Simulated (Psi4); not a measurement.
# Frequency calculation, with input and output: SiCl (part 1 of 4)

- system: SiCl, multiplicity 2
- method: r2SCAN/def2-SVP, UKS, dispersion D4 (Psi4 1.11)

The geometry was optimised with r2SCAN/def2-SVP.

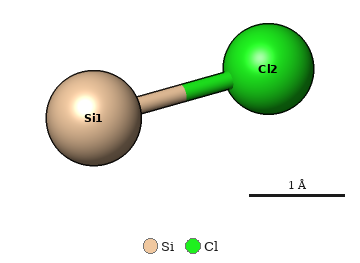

*The structure as given in the input (ball-and-stick view, seen at a tilt; atoms are numbered from 1 in the order of the input).*

Results in brief

| quantity | value |
| --- | --- |
| outcome | converged |
| total energy | −749.366306 hartree |
| dispersion energy | −0.000272 hartree |
| basis functions | 36 |
| ⟨S²⟩ | 0.757 |
| zero-point energy | 0.001209 hartree |
| dipole moment | 0.77 D |
| wavenumbers, lowest and highest | 531 cm⁻¹ |
| hardware | 1 thread of AMD EPYC (Zen 3), 128 GiB of memory available, shared host |
| wall time | 23 s |
| peak memory | 0.32 GiB |

Input (calc.dat)
```
memory 1600 mb

molecule m {
  0 2
  Si     0.893184    -0.297448     0.457952
  Cl    -0.890910     0.296690    -0.456786
}

set basis def2-SVP
set reference uks
set t 700.0
set rotational_symmetry_number 1

result = frequencies("r2scan-d4")
```

Launched with:
```bash
psi4 calc.dat calc.out -n 1
```

Log
```
Psi4 1.11 release

         ----------------------------------------------------------
                                   FINDIF
         ----------------------------------------------------------

  Using finite-differences of gradients to determine vibrational frequencies and
  normal modes. Resulting frequencies are only valid at stationary points.
    Generating geometries for use with 3-point formula.
    Displacement size will be 5.00e-03.
    Number of atoms is 2.
    Number of irreps is 4.
    Number of SALCs is 3.
    Translations projected? 1. Rotations projected? 0.
    Index of SALCs per irrep:
      1 :  0
      2 :
      3 :  1
      4 :  2
    Number of SALCs per irrep:
      Irrep 1: 1
      Irrep 2: 0
      Irrep 3: 1
      Irrep 4: 1
    Number of geometries (including reference) is 5.
    Number of displacements per irrep:
      Irrep 1: 2
      Irrep 2: 0
      Irrep 3: 1
      Irrep 4: 1
 5 displacements needed ...

  //>>>>>>>>>>>>>>>>>>>>>>>>>>>>>>>>>>>//
  //    FiniteDifference Computations  //
  //<<<<<<<<<<<<<<<<<<<<<<<<<<<<<<<<<<<//

    -----------------------------------------------------------------------
                               Psi4 1.11 release

    h
    h
    h

    -----------------------------------------------------------------------

    Memory:     1.5 GiB
    Threads:    1
                ecpint, einsums, f̶o̶r̶t̶e̶, gauxc, gcp, g̶d̶m̶a̶, geometric, g̶p̶u̶_̶d̶f̶c̶c̶,
                i̶n̶t̶e̶g̶r̶a̶t̶o̶r̶x̶x̶, i̶p̶i̶, libefp, m̶d̶i̶, m̶p̶2̶d̶, m̶r̶c̶c̶, ooo,
                o̶p̶e̶n̶f̶e̶r̶m̶i̶o̶n̶p̶s̶i̶4̶, pcmsolver, p̶s̶i̶4̶f̶o̶c̶k̶c̶i̶, p̶s̶i̶x̶a̶s̶,
                p̶y̶e̶i̶n̶s̶u̶m̶s̶, r̶e̶s̶p̶, s̶i̶m̶i̶n̶t̶, s̶n̶s̶m̶p̶2̶,
                v̶2̶r̶d̶m̶_̶c̶a̶s̶s̶c̶f̶

gradient() will perform analytic gradient computation.

   => Loading Basis Set <=

    Name: DEF2-SVP
    Role: ORBITAL
    Keyword: BASIS

   => R2SCAN-D4(BJ,EEQ)ATM: Empirical Dispersion <=

        a1 =       0.515592
        a2 =       5.773429
       alp =      16.000000
        s6 =       1.000000
        s8 =       0.601875
        s9 =       1.000000
        ga =       3.000000
        gc =       2.000000
        wf =       6.000000

         ---------------------------------------------------------
                                   SCF
                              UKS Reference
                        1 Threads,   1525 MiB Core
         ---------------------------------------------------------

  ==> Geometry <==

    Molecular point group: c2v
    Full point group: C_inf_v

    Geometry (in Bohr), charge = 0, multiplicity = 2:

       Center              X                  Y                   Z               Mass
    ------------   -----------------  -----------------  -----------------  -----------------
         SI           0.000000000000     0.000000000000     2.195281986918    27.976926534650
         CL          -0.000000000000     0.000000000000    -1.756341376978    34.968852682000

  Running in c2v symmetry.

  Rotational constants: A = ************  B =      0.24804  C =      0.24804 [cm^-1]
  Rotational constants: A = ************  B =   7436.16595  C =   7436.16595 [MHz]
  Nuclear repulsion =   60.228411992521508

  Charge       = 0
  Multiplicity = 2
  Electrons    = 31
  Nalpha       = 16
  Nbeta        = 15

  ==> Algorithm <==

  SCF Algorithm Type is DF.
  DIIS enabled.
  MOM disabled.
  Fractional occupation disabled.
  Guess Type is SAD.
  Energy threshold   = 1.00e-08
  Density threshold  = 1.00e-08
  Integral threshold = 1.00e-12

  ==> Primary Basis <==

  Basis Set: DEF2-SVP
    Blend: DEF2-SVP
    Number of shells: 16
    Number of basis functions: 36
    Number of Cartesian functions: 38
    Spherical Harmonics?: true
    Max angular momentum: 2

  ==> DFT Potential <==

   => LibXC <=

    Version 7.1.2

   => Composite Functional: R2SCAN-D4BJEEQATM <=

    r2SCAN Meta-GGA XC Functional  (0.1021/acs.jpclett.0c02405)

    Deriv               =              1
    GGA                 =           TRUE
    Meta                =           TRUE

    Exchange Hybrid     =          FALSE
    MP2 Hybrid          =          FALSE

   => Exchange Functionals <=

    1.0000   XC_MGGA_X_R2SCAN

   => Correlation Functionals <=

    1.0000   XC_MGGA_C_R2SCAN

   => LibXC Density Thresholds  <==

    XC_MGGA_C_R2SCAN:  1.00E-15
    XC_MGGA_X_R2SCAN:  1.00E-11

   => Molecular Quadrature <=

    Radial Scheme          =       TREUTLER
    Pruning Scheme         =           NONE
    Nuclear Scheme         =       TREUTLER

    Blocking Scheme        =         OCTREE
    BS radius alpha        =              1
    Pruning alpha          =              1
    Radial Points          =             75
    Spherical Points       =            302
    Total Points           =          41628
    Total Blocks           =            388
    Max Points             =            256
    Max Functions          =             35
    Weights Tolerance      =       1.00E-15

   => Loading Basis Set <=

    Name: (DEF2-SVP AUX)
    Role: JKFIT
    Keyword: DF_BASIS_SCF

  ==> Integral Setup <==

  DFHelper Memory: AOs need 0.003 GiB; user supplied 1.025 GiB.
  SCF_SUBTYPE=INCORE selected. In-core MEM_DF algorithm will be used.
  Using in-core AOs.

  ==> MemDFJK: Density-Fitted J/K Matrices <==

    J tasked:                   Yes
    K tasked:                    No
    wK tasked:                   No
    Memory [MiB]:              1049
    Algorithm:                 Core
    Schwarz Cutoff:           1E-12
    Mask sparsity (%):       0.7716
    Fitting Condition:        1E-10

   => Auxiliary Basis Set <=

  Basis Set: (DEF2-SVP AUX)
    Blend: DEF2-UNIVERSAL-JKFIT
    Number of shells: 76
    Number of basis functions: 256
    Number of Cartesian functions: 310
    Spherical Harmonics?: true
    Max angular momentum: 4

  Cached 100.0% of DFT collocation blocks in 0.093 [GiB].

  Minimum eigenvalue in the overlap matrix is 3.5605963150E-02.
  Reciprocal condition number of the overlap matrix is 1.1805970573E-02.
    Using symmetric orthogonalization.

  ==> Pre-Iterations <==

  SCF Guess: Superposition of Atomic Densities via on-the-fly atomic UHF (no occupation information).

   -------------------------
    Irrep   Nso     Nmo
   -------------------------
     A1        18      18
     A2         2       2
     B1         8       8
     B2         8       8
   -------------------------
    Total      36      36
   -------------------------

  ==> Iterations <==

                           Total Energy        Delta E     RMS |[F,P]|

   @DF-UKS iter SAD:  -749.10591253588018   -7.49106e+02   0.00000e+00
   @DF-UKS iter   1:  -749.34887086104709   -2.42958e-01   8.49843e-03 ADIIS/DIIS
   @DF-UKS iter   2:  -749.35317826873836   -4.30741e-03   7.15461e-03 ADIIS/DIIS
   @DF-UKS iter   3:  -749.36388718732326   -1.07089e-02   2.56798e-03 ADIIS/DIIS
   @DF-UKS iter   4:  -749.36621354770205   -2.32636e-03   4.98196e-04 ADIIS/DIIS
   @DF-UKS iter   5:  -749.36629778848737   -8.42408e-05   1.22636e-04 ADIIS/DIIS
   @DF-UKS iter   6:  -749.36630560573383   -7.81725e-06   1.60097e-05 DIIS
   @DF-UKS iter   7:  -749.36630585674288   -2.51009e-07   5.56958e-06 DIIS
   @DF-UKS iter   8:  -749.36630588448156   -2.77387e-08   1.36352e-06 DIIS
   @DF-UKS iter   9:  -749.36630588667208   -2.19052e-09   1.65467e-07 DIIS
   @DF-UKS iter  10:  -749.36630588669721   -2.51248e-11   3.78211e-08 DIIS
   @DF-UKS iter  11:  -749.36630588669800   -7.95808e-13   6.42670e-09 DIIS
  Energy and wave function converged.

  ==> Post-Iterations <==

   Electrons on quadrature grid:
      Nalpha   =   15.9999998915 ; deviation = -1.085e-07
      Nbeta    =   14.9999997931 ; deviation = -2.069e-07
      Ntotal   =   30.9999996846 ; deviation = -3.154e-07

   @Spin Contamination Metric:   7.102994429E-03
   @S^2 Expected:                7.500000000E-01
   @S^2 Observed:                7.571029944E-01
   @S   Expected:                5.000000000E-01
   @S   Observed:                5.000000000E-01

    Orbital Energies [Eh]
    ---------------------

    Alpha Occupied:

       1A1  -101.178060     2A1   -65.868428     3A1    -9.378333
       4A1    -7.125264     1B2    -7.121995     1B1    -7.120019
       5A1    -5.255824     2B2    -3.604748     6A1    -3.599630
       2B1    -3.599093     7A1    -0.794568     8A1    -0.461914
       3B2    -0.327583     3B1    -0.325653     9A1    -0.308062
       4B1    -0.161696

    Alpha Virtual:

       4B2    -0.138233    10A1    -0.013784    11A1     0.137452
      12A1     0.329769     5B1     0.346669     5B2     0.365116
       1A2     0.391947     6B1     0.395405    13A1     0.406908
       6B2     0.415339    14A1     0.501038    15A1     0.620829
       2A2     0.738336    16A1     0.738781     7B1     0.786358
       7B2     0.787621    17A1     0.891640     8B1     0.949592
       8B2     0.950846    18A1     1.304224

    Beta Occupied:

       1A1  -101.177308     2A1   -65.864998     3A1    -9.377913
       4A1    -7.124907     1B2    -7.121674     1B1    -7.118192
       5A1    -5.253391     2B2    -3.602717     6A1    -3.597628
       2B1    -3.590109     7A1    -0.791040     8A1    -0.442766
       3B2    -0.326268     3B1    -0.314368     9A1    -0.289248

    Beta Virtual:

       4B2    -0.127300     4B1    -0.081048    10A1     0.006874
      11A1     0.170423    12A1     0.336607     5B2     0.371327
       5B1     0.402587     6B2     0.433770    13A1     0.456233
       1A2     0.460265     6B1     0.465765    14A1     0.510740
      15A1     0.637002    16A1     0.746310     2A2     0.746391
       7B2     0.789525     7B1     0.800993    17A1     0.896433
       8B2     0.954655     8B1     0.967695    18A1     1.314031

    Final Occupation by Irrep:
             A1    A2    B1    B2
    DOCC [     9,    0,    3,    3 ]
    SOCC [     0,    0,    1,    0 ]
    NA   [     9,    0,    4,    3 ]
    NB   [     9,    0,    3,    3 ]

  @DF-UKS Final Energy:  -749.36630588669800

   => Energetics <=

    Nuclear Repulsion Energy =             60.2284119925215080
    One-Electron Energy =               -1155.8616742189237812
    Two-Electron Energy =                 395.3078491291892647
    DFT Exchange-Correlation Energy =     -49.0406210566139293
    Empirical Dispersion Energy =          -0.0002717328711396
    VV10 Nonlocal Energy =                  0.0000000000000000
    Total Energy =                       -749.3663058866980009

  UHF NO Occupations:
  HONO-2 :    3 B1 1.9999238
  HONO-1 :    9 A1 1.9966098
  HONO-0 :    4 B1 1.0000000
  LUNO+0 :   10 A1 0.0033902
  LUNO+1 :    5 B1 0.0000762
  LUNO+2 :    4 B2 0.0000531
  LUNO+3 :   11 A1 0.0000279

Computation Completed

Properties will be evaluated at   0.000000,   0.000000,   0.000000 [a0]

Properties computed using the SCF density matrix

 Multipole Moments:

 ------------------------------------------------------------------------------------
     Multipole            Electronic (a.u.)      Nuclear  (a.u.)        Total (a.u.)
 ------------------------------------------------------------------------------------

 L = 1.  Multiply by 2.5417464519 to convert [e a0] to [Debye]
 Dipole X            :          0.0000000            0.0000000            0.0000000
 Dipole Y            :          0.0000000            0.0000000            0.0000000
 Dipole Z            :         -0.5713392            0.8761444            0.3048053
 Magnitude           :                                                    0.3048053

 ------------------------------------------------------------------------------------

	total time  =          4 seconds =       0.07 minutes

         ------------------------------------------------------------
                                   SCF GRAD
         ------------------------------------------------------------

  ==> Geometry <==

    Molecular point group: c2v
    Full point group: C_inf_v

    Geometry (in Bohr), charge = 0, multiplicity = 2:

       Center              X                  Y                   Z               Mass
    ------------   -----------------  -----------------  -----------------  -----------------
         SI           0.000000000000     0.000000000000     2.195281986918    27.976926534650
         CL           0.000000000000     0.000000000000    -1.756341376978    34.968852682000

  Nuclear repulsion =   60.228411992521508

  ==> Basis Set <==

  Basis Set: DEF2-SVP
    Blend: DEF2-SVP
    Number of shells: 16
    Number of basis functions: 36
    Number of Cartesian functions: 38
    Spherical Harmonics?: true
    Max angular momentum: 2

  ==> DFJKGrad: Density-Fitted SCF Gradients <==

    Gradient:                    1
    J tasked:                  Yes
    K tasked:                   No
    wK tasked:                  No
    Integrals threads:           1
    Memory [MiB]:             1144
    Schwarz Cutoff:          1E-12
    Fitting Condition:       1E-10

   => Auxiliary Basis Set <=

  Basis Set: (DEF2-SVP AUX)
    Blend: DEF2-UNIVERSAL-JKFIT
    Number of shells: 76
    Number of basis functions: 256
    Number of Cartesian functions: 310
    Spherical Harmonics?: true
    Max angular momentum: 4

   => Molecular Quadrature <=

    Radial Scheme          =       TREUTLER
    Pruning Scheme         =           NONE
    Nuclear Scheme         =       TREUTLER

    Blocking Scheme        =         OCTREE
    BS radius alpha        =              1
    Pruning alpha          =              1
    Radial Points          =             75
    Spherical Points       =            302
    Total Points           =          41628
    Total Blocks           =            388
    Max Points             =            256
    Max Functions          =             35
    Weights Tolerance      =       1.00E-15

  -Total Gradient:
     Atom            X                  Y                   Z
    ------   -----------------  -----------------  -----------------
       1        0.000000000000     0.000000000000     0.000307313116
       2        0.000000000000     0.000000000000     0.000616947557

	total time  =          0 seconds =       0.00 minutes

    Psi4 run time: 0:00:04.54

    -----------------------------------------------------------------------
                               Psi4 1.11 release

    h
    h
    h

    -----------------------------------------------------------------------

    Memory:     1.5 GiB
    Threads:    1
                ecpint, einsums, f̶o̶r̶t̶e̶, gauxc, gcp, g̶d̶m̶a̶, geometric, g̶p̶u̶_̶d̶f̶c̶c̶,
                i̶n̶t̶e̶g̶r̶a̶t̶o̶r̶x̶x̶, i̶p̶i̶, libefp, m̶d̶i̶, m̶p̶2̶d̶, m̶r̶c̶c̶, ooo,
                o̶p̶e̶n̶f̶e̶r̶m̶i̶o̶n̶p̶s̶i̶4̶, pcmsolver, p̶s̶i̶4̶f̶o̶c̶k̶c̶i̶, p̶s̶i̶x̶a̶s̶,
                p̶y̶e̶i̶n̶s̶u̶m̶s̶, r̶e̶s̶p̶, s̶i̶m̶i̶n̶t̶, s̶n̶s̶m̶p̶2̶,
                v̶2̶r̶d̶m̶_̶c̶a̶s̶s̶c̶f̶

gradient() will perform analytic gradient computation.

  ==> Geometry <==

    Molecular point group: c2v
    Full point group: C_inf_v

    Geometry (in Bohr), charge = 0, multiplicity = 2:

       Center              X                  Y                   Z               Mass
    ------------   -----------------  -----------------  -----------------  -----------------
         SI           0.000000000000     0.000000000000     2.194577411661    27.976926534650
         CL           0.000000000000     0.000000000000    -1.755777679610    34.968852682000

  Running in c2v symmetry.

  Rotational constants: A = ************  B =      0.24820  C =      0.24820 [cm^-1]
  Rotational constants: A = ************  B =   7440.94152  C =   7440.94152 [MHz]
  Nuclear repulsion =   60.247748493772086

  Charge       = 0
  Multiplicity = 2
  Electrons    = 31
  Nalpha       = 16
  Nbeta        = 15

   => Molecular Quadrature <=

    Radial Scheme          =       TREUTLER
    Pruning Scheme         =           NONE
    Nuclear Scheme         =       TREUTLER
```
